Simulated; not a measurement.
C₆H₁₂: several calculations on one system

### Relaxation

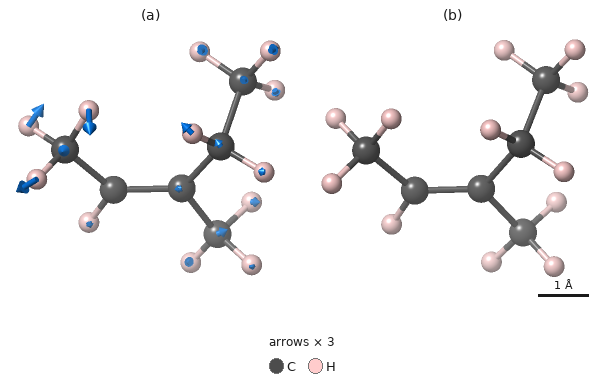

The structure of C6H12 before (left) and after (right) a relaxation, at one scale. The blue arrows give the displacements, magnified 3 times.

A ball-and-stick model, seen at a tilt.

The run was meant to prepare an end point of a later path (torsion) calculation, from a guessed geometry; whether the relaxed structure still is that end point isn't judged here.

The calculation used RKS PBE0/STO-3G.

Input
```yaml
crystal:
  periodic: [false, false, false]
  atoms:
    - { symbol: C, position_ang: [1.4459, 1.6194, 0.8052] }
    - { symbol: C, position_ang: [1.3579, 0.4489, -0.0828] }
    - { symbol: C, position_ang: [0.2419, -0.2113, -0.5358] }
    - { symbol: C, position_ang: [0.5009, -1.4307, -1.3859] }
    - { symbol: C, position_ang: [-1.1508, 0.1914, -0.257] }
    - { symbol: C, position_ang: [-1.7476, -0.5424, 0.9379] }
    - { symbol: H, position_ang: [0.4484, 1.938, 1.2058] }
    - { symbol: H, position_ang: [2.1044, 1.499, 1.6345] }
    - { symbol: H, position_ang: [1.7911, 2.5347, 0.2724] }
    - { symbol: H, position_ang: [2.3495, 0.0832, -0.3398] }
    - { symbol: H, position_ang: [-0.0651, -1.2865, -2.3322] }
    - { symbol: H, position_ang: [-0.0153, -2.2997, -0.8813] }
    - { symbol: H, position_ang: [1.4281, -1.6623, -1.5861] }
    - { symbol: H, position_ang: [-1.7914, 0.0354, -1.1149] }
    - { symbol: H, position_ang: [-1.2245, 1.2597, -0.0463] }
    - { symbol: H, position_ang: [-2.7699, -0.1951, 1.1353] }
    - { symbol: H, position_ang: [-1.162, -0.3514, 1.854] }
    - { symbol: H, position_ang: [-1.7789, -1.6191, 0.7688] }
basis:
  gaussian: { orbitals: STO-3G }
hamiltonian:
  xc: pbe0
relax:
  f_tol: 0.015
  max_steps: 40
```

Command:
```bash
dft run input.yaml --threads 1 --pin off --max-ram 2048MiB --backend cpu --events-out ev --progress --plain --runs-dir out
```

What changed between the two?

Answer. The atom that moves furthest after the best rigid fit is H7 (0.25 Å). By element the largest moves are H 0.25 Å, C 0.09 Å. Some distances before and after: C4–H13 0.976 → 1.097 Å, C3–C5 1.476 → 1.533 Å, C1–C2 1.472 → 1.518 Å, C1–H8 1.066 → 1.101 Å. Among the angles between lasting bonds that change: C3–C4–H13 118.0° → 111.1°, H7–C1–H9 102.3° → 108.4°, C2–C3–C4 115.8° → 120.6°. Over 11 accepted moves (12 points after the start) the energy falls by 0.762 eV. Largest force component: 8.9 eV/Å at the start, 0.013 eV/Å at the end. The line search rejected the trial step at point 11 of the run, counted from 0. The forces were under the threshold at step 9 (counted from 0), but the run went on from there.

Limits of the set-up: STO-3G is a minimal basis, so the numbers are rough.

### Relaxation

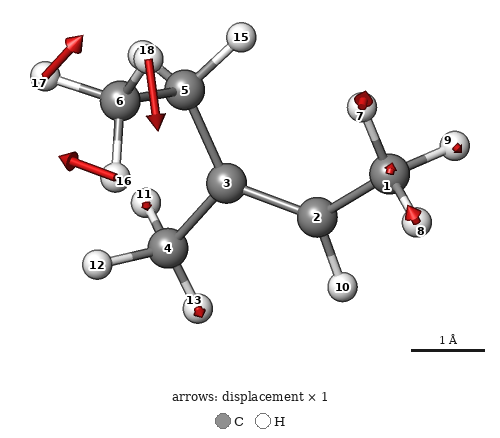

This is a relaxation of C6H12. The starting structure is drawn; red arrows show the displacements, at their true length. The two geometries are superimposed by the best rigid fit.

A ball-and-stick model, seen from a free direction.

The run was meant to prepare an end point of a later path (torsion) calculation, from a guessed geometry; whether the relaxed structure still is that end point isn't judged here.

Computed with an electronic-structure code, RKS PBE0/STO-3G. Settings: no spin polarisation; force threshold 0.015 eV/Å; at most 40 steps.

Question: Atoms of which element are displaced furthest, and by how much?

Answer: Hydrogen: up to 1.01 Å, against 0.17 Å for carbon.

Question: Describe the change and its energy.

Answer: Over 18 accepted moves (22 points after the start) the energy falls by 87.3 kJ/mol. Largest force component: 8.9 eV/Å at the start, 0.0065 eV/Å at the end. The line search rejected the trial steps at points 6, 12, 15, 17 of the run, counted from 0. The atom that moves furthest after the best rigid fit is an H atom (1.01 Å). By element the largest moves are H 1.01 Å, C 0.17 Å. Among the contacts that change: C–H 0.976 → 1.097 Å, C–C 1.476 → 1.533 Å, C–H 1.066 → 1.101 Å, C–C 1.374 → 1.340 Å. Among the angles between lasting bonds that change: C–C–H 118.0° → 111.1°, H–C–H 102.3° → 108.4°, C–C–C 115.8° → 120.7°. Among other motions, groups turn about C–C by about 60°.

Limits of the set-up: STO-3G is a minimal basis, so the numbers are rough.

### Path

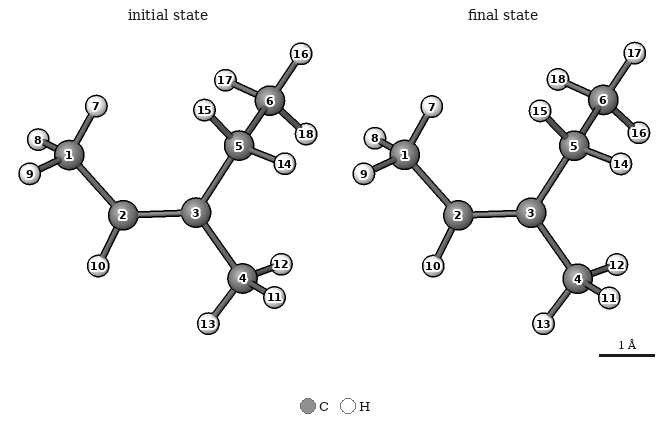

The two relaxed end points of a path for C6H12. The picture is a ball-and-stick view, seen at a tilt.

Method: RKS PBE0/STO-3G.

Set-up: 7 movable images; climbing image; force threshold 0.03 eV/Å; iteration limit 39.

Start:
```xyz
18

C     1.4256    1.7057    0.7735
C     1.3770    0.4595   -0.0927
C     0.2878   -0.1896   -0.5252
C     0.4198   -1.4427   -1.3884
C    -1.1516    0.2260   -0.2019
C    -1.7569   -0.5924    0.9667
H     0.4249    2.0876    1.0044
H     1.9378    1.4921    1.7243
H     1.9939    2.5029    0.2707
H     2.3601    0.0642   -0.3767
H    -0.0588   -1.2908   -2.3675
H    -0.0770   -2.3002   -0.9110
H     1.4733   -1.6995   -1.5521
H    -1.7745    0.0790   -1.0985
H    -1.1920    1.2945    0.0517
H    -2.7919   -0.2790    1.1559
H    -1.1755   -0.4416    1.8852
H    -1.7594   -1.6645    0.7333
```

End:
```xyz
18

C     1.4791    1.6362    0.7923
C     1.3831    0.4225   -0.1153
C     0.2689   -0.1845   -0.5450
C     0.3492   -1.4130   -1.4488
C    -1.1520    0.2570   -0.1765
C    -1.7364   -0.5583    1.0049
H     0.4938    2.0513    1.0313
H     1.9762    1.3706    1.7379
H     2.0826    2.4248    0.3186
H     2.3503    0.0145   -0.4342
H    -0.1387   -1.2151   -2.4150
H    -0.1677   -2.2691   -0.9906
H     1.3915   -1.6972   -1.6370
H    -1.8043    0.1280   -1.0547
H    -1.1642    1.3244    0.0852
H    -1.7627   -1.6289    0.7661
H    -2.7602   -0.2297    1.2259
H    -1.1260   -0.4222    1.9067
```

Predict the minimum-energy path and its barrier.

Answer. The barrier is about 0.119 eV in both directions, with image 4 at the top; the ends have the same energy. The motion is a rotation about the C5–C6 bond by about 120°. No bond forms or breaks between the ends. The band is converged.

Energies of the converged images:

```
image  path (Å)  E (eV)
    0      0.00   0.000
    1      0.45   0.015
    2      0.90   0.057
    3      1.35   0.101
    4      1.80   0.119
    5      2.36   0.091
    6      2.93   0.035
    7      3.49   0.004
    8      4.05   0.000
```

The geometry at the top of the path:

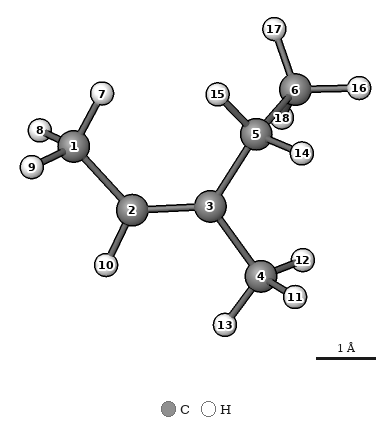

Limits of the set-up: STO-3G is a minimal basis, so the numbers are rough.

The run took 5.4 min on 1 thread of Arm Neoverse V2, on a shared host, peak memory 0.12 GiB.
